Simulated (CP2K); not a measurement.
# Two attempts at C10H7I (2-iodonaphthalene)

Wanted: energy and gradient of C10H7I (2-iodonaphthalene), AM1.

Program for the calculation: CP2K 2026.2.

4 further runs of the same task are left out: 1 that didn't finish, 3 set aside as unsound or not needed.

## 1. Starting point

The species is C10H7I (18 atoms), meant as a singlet with charge 0. SMILES: `Ic1ccc2ccccc2c1`. The coordinates come from a GFN2-xTB relaxation.

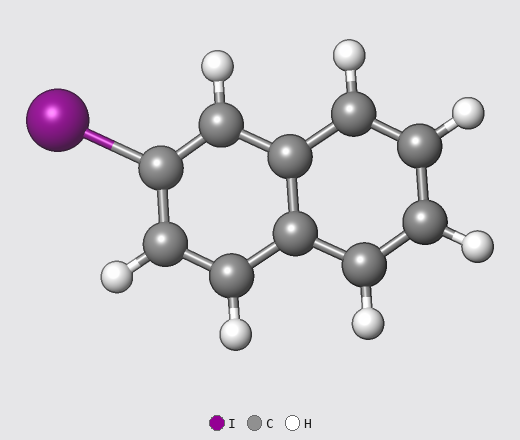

Viewed from a chosen angle; iodine purple, carbon grey, hydrogen white.

## 2. First attempt

The input, molecule.pdb:

```
HETATM    1 I    MOL A   1       3.019  -3.358  -0.413  1.00  0.00           I
HETATM    2 C    MOL A   1       1.757  -1.653  -0.394  1.00  0.00           C
HETATM    3 C    MOL A   1       2.090  -0.561  -1.209  1.00  0.00           C
HETATM    4 C    MOL A   1       1.286   0.543  -1.212  1.00  0.00           C
HETATM    5 C    MOL A   1       0.128   0.604  -0.410  1.00  0.00           C
HETATM    6 C    MOL A   1      -0.719   1.731  -0.394  1.00  0.00           C
HETATM    7 C    MOL A   1      -1.834   1.755   0.396  1.00  0.00           C
HETATM    8 C    MOL A   1      -2.152   0.655   1.207  1.00  0.00           C
HETATM    9 C    MOL A   1      -1.353  -0.454   1.214  1.00  0.00           C
HETATM   10 C    MOL A   1      -0.196  -0.509   0.409  1.00  0.00           C
HETATM   11 C    MOL A   1       0.646  -1.641   0.397  1.00  0.00           C
HETATM   12 H    MOL A   1       2.975  -0.600  -1.825  1.00  0.00           H
HETATM   13 H    MOL A   1       1.533   1.391  -1.835  1.00  0.00           H
HETATM   14 H    MOL A   1      -0.467   2.576  -1.020  1.00  0.00           H
HETATM   15 H    MOL A   1      -2.477   2.622   0.404  1.00  0.00           H
HETATM   16 H    MOL A   1      -3.037   0.691   1.826  1.00  0.00           H
HETATM   17 H    MOL A   1      -1.594  -1.305   1.836  1.00  0.00           H
HETATM   18 H    MOL A   1       0.395  -2.485   1.023  1.00  0.00           H
END
```

The input, gas.inp:

```
&GLOBAL
    PROJECT gas
    RUN_TYPE ENERGY_FORCE
    PRINT_LEVEL MEDIUM
&END GLOBAL
&FORCE_EVAL
    METHOD Quickstep
    &DFT
        &QS
            METHOD AM1
            EPS_DEFAULT 1.0E-10
            &SE
                &COULOMB
                    CUTOFF [angstrom] 50
                    RC_RANGE [angstrom] 0
                &END COULOMB
                &EXCHANGE
                    CUTOFF [angstrom] 50
                    RC_RANGE [angstrom] 0
                &END EXCHANGE
            &END SE
        &END QS
        &POISSON
            PERIODIC NONE
            POISSON_SOLVER ANALYTIC
        &END POISSON
        &SCF
            SCF_GUESS ATOMIC
            EPS_SCF 1.0E-07
            MAX_SCF 3
            IGNORE_CONVERGENCE_FAILURE T
            &OT
                MINIMIZER DIIS
                PRECONDITIONER FULL_ALL
            &END OT
        &END SCF
        &PRINT
            &MOMENTS
                PERIODIC F
                REFERENCE COM
                MAX_MOMENT 1
            &END MOMENTS
            &MO_CUBES
                NLUMO 3
                NHOMO -1
                WRITE_CUBE F
            &END MO_CUBES
            &HIRSHFELD OFF
            &END HIRSHFELD
        &END PRINT
    &END DFT
    &SUBSYS
        &CELL
            ABC 14.1 14 11.7
            PERIODIC NONE
        &END CELL
        &TOPOLOGY
            COORD_FILE_NAME molecule.pdb
            COORD_FILE_FORMAT PDB
            CONN_FILE_FORMAT OFF
            &CENTER_COORDINATES
            &END CENTER_COORDINATES
        &END TOPOLOGY
    &END SUBSYS
    &PRINT
        &FORCES ON
        &END FORCES
    &END PRINT
&END FORCE_EVAL
```

Command:

```bash
$ OMP_NUM_THREADS=1 cp2k.psmp -i gas.inp -o gas.out
```

What it wrote:

```text
CP2K| version string:                                       CP2K version 2026.2
 CP2K| Input file name                                                   gas.inp

 GLOBAL| Basis set file name                                           BASIS_SET
 GLOBAL| Potential file name                                           POTENTIAL
 GLOBAL| Coordinate file name                                       molecule.pdb
 GLOBAL| Method name                                                        CP2K
 GLOBAL| Project name                                                        gas
 GLOBAL| Run type                                                   ENERGY_FORCE
 GLOBAL| FFT library                                                       FFTW3
 GLOBAL| Diagonalization library                                       ScaLAPACK
 GLOBAL| Global print level                                               MEDIUM
 GLOBAL| Total number of message passing processes                             1
 GLOBAL| Number of threads for this process                                    1
 GLOBAL| CPU model name                                                  UNKNOWN

[... 143 lines left out ...]
  Step     Update method      Time    Convergence         Total energy    Change
[... 12 lines left out ...]
  Total energy [eV]:                                        -1632.56653600970185
[... 2 lines left out ...]
  Heat of formation [kcal/mol]:                              2150.57166979268959
[... 1 line left out ...]
 *** WARNING in qs_scf.F:700 :: SCF run NOT converged ***
[... 11 lines left out ...]
 SE_DIPOLE| Dipole type                                             non-periodic
 SE_DIPOLE| Moment [a.u.]           1.54882320      -3.55975938       0.67137716
 SE_DIPOLE| Moment [Debye]          3.93671553      -9.04800498       1.70647036
 SE_DIPOLE| Derivative [a.u.]       0.00000000       0.00000000       0.00000000
[... 1 line left out ...]
 *** WARNING in qs_scf_post_se.F:140 :: Printing of MO cube files not ***
[... 44 lines left out ...]
 -------------------------------------------------------------------------------
```

Wall time 0.32 s (1 thread of Arm Neoverse V1, shared host).

## 3. What went wrong

The iterations ended before the threshold was met.

What is wrong: few scf steps. Among its listed settings the sound run differs in this, and the input shows the rest: iteration cap 30 in place of 3; outer scf 8 in place of 0.

## 4. Second attempt

molecule.pdb is that of step 2.

The input, mol.inp:

```
&GLOBAL
    PROJECT mol
    RUN_TYPE ENERGY_FORCE
    PRINT_LEVEL MEDIUM
&END

&FORCE_EVAL
    METHOD Quickstep
    &DFT
        CHARGE 0
        MULTIPLICITY 1
        &QS
            METHOD AM1
            EPS_DEFAULT 1.0E-10
            &SE
                &COULOMB
                    CUTOFF [angstrom] 50
                    RC_RANGE [angstrom] 0
                &END
                &EXCHANGE
                    CUTOFF [angstrom] 50
                    RC_RANGE [angstrom] 0
                &END
            &END
        &END
        ! isolated system
        &POISSON
            PERIODIC NONE
            POISSON_SOLVER ANALYTIC
        &END
        &SCF
            SCF_GUESS ATOMIC
            EPS_SCF 1.0E-07
            MAX_SCF 30
            &OT ON
                MINIMIZER DIIS
                PRECONDITIONER FULL_ALL
            &END
            &OUTER_SCF
                EPS_SCF 1.0E-07
                MAX_SCF 8
            &END
        &END
        ! extra output
        &PRINT
            &MOMENTS
                PERIODIC F
                REFERENCE COM
                MAX_MOMENT 1
            &END
            &MO_CUBES
                NLUMO 3
                NHOMO -1
                WRITE_CUBE F
            &END
            &HIRSHFELD OFF
            &END
        &END
    &END
    &SUBSYS
        ! vacuum box
        &CELL
            ABC [angstrom] 14.1 14 11.7
            PERIODIC NONE
        &END
        &TOPOLOGY
            COORD_FILE_NAME molecule.pdb
            COORD_FILE_FORMAT PDB
            CONN_FILE_FORMAT OFF
            &CENTER_COORDINATES
            &END
        &END
    &END
    ! extra output
    &PRINT
        &FORCES ON
        &END
    &END
&END
```

Command:

```bash
$ OMP_NUM_THREADS=1 cp2k.psmp mol.inp > mol.out
```

What it wrote:

```text
CP2K| version string:                                       CP2K version 2026.2
[...]
 GLOBAL| Method name                                                        CP2K
[...]
 GLOBAL| Run type                                                   ENERGY_FORCE
[...]
                             - Atoms:                                         18
[...]
                             - Spherical basis functions:                     51
[...]
 Number of electrons:                                                         54
[...]
     1 OT DIIS     0.15E+00    0.0     0.27334094       -49.5210555977 -4.95E+01
[...]
    14 OT DIIS     0.15E+00    0.0     0.00000009       -63.3254050069 -1.19E-11
  *** SCF run converged in    14 steps ***
  Core-core repulsion energy [eV]:                           6311.09696611306663
  Core Hamiltonian energy [eV]:                             -2693.00842758907538
  Two-electron integral energy [eV]:                       -10682.52088407527845
  Electronic energy [eV]:                                   -8034.26886962671415
  Total energy [eV]:                                        -1723.17190351364820
  Atomic reference energy [eV]:                              1725.82414268409639
  Heat of formation [kcal/mol]:                                61.16209309761621
[...]
 SE_DIPOLE| Moment [Debye]          1.14542896      -1.31263989      -0.13832593
 SE_DIPOLE| Derivative [a.u.]       0.00000000       0.00000000       0.00000000
 *** WARNING in qs_scf_post_se.F:140 :: Printing of MO cube files not ***
 *** implemented for Semi-Empirical method.                           ***
 ENERGY| Total FORCE_EVAL ( QS ) energy [hartree]            -63.325405006866362
 FORCES| Atomic forces [hartree/bohr]
 FORCES|   Atom     x               y               z               |f|
 FORCES|      1 -2.14110238E-02  2.91296709E-02  3.31763425E-04   3.61535577E-02
 FORCES|      2  2.76971773E-02 -3.89559969E-02 -1.22243262E-04   4.77987266E-02
 FORCES|      3 -1.20792447E-03 -3.54408808E-03  2.84276671E-03   4.70116628E-03
 FORCES|      4  1.16888450E-03  2.30736504E-03 -1.85192335E-03   3.18117031E-03
 FORCES|      5 -2.09387008E-03 -7.88142088E-03  5.51359153E-03   9.84381931E-03
 FORCES|      6 -4.00600732E-05  1.28989556E-03 -6.61405656E-04   1.45013544E-03
 FORCES|      7  1.81445315E-03  1.21111996E-03 -1.53496618E-03   2.66742816E-03
 FORCES|      8 -5.64560550E-04 -2.87026534E-03  1.54433409E-03   3.30788747E-03
 FORCES|      9 -6.07880295E-04  4.33913183E-04  3.45104103E-04   8.22736863E-04
 FORCES|     10  3.03093246E-04  6.87851180E-03 -3.97057446E-03   7.94803445E-03
 FORCES|     11  5.12751266E-03 -1.51715017E-03 -2.38781666E-03   5.85617615E-03
 FORCES|     12  1.32522702E-02 -2.69683062E-04 -9.40032097E-03   1.62499671E-02
 FORCES|     13  3.06926380E-03  1.23047747E-02 -8.75671842E-03   1.54112939E-02
[...]
```

Wall time 0.71 s (1 thread of Arm Neoverse V1, shared host).

## 5. What came out

At AM1:

```
                                 quantity          value
                             total energy   -63.32541 Eh
                            dipole moment         1.75 D
heat of formation at this unrelaxed shape  61.2 kcal/mol
                 largest force on an atom     2.458 eV/Å
```

**Reading.** The largest force is 2.46 eV/Å: the shape isn't a stationary point for this species at this level.
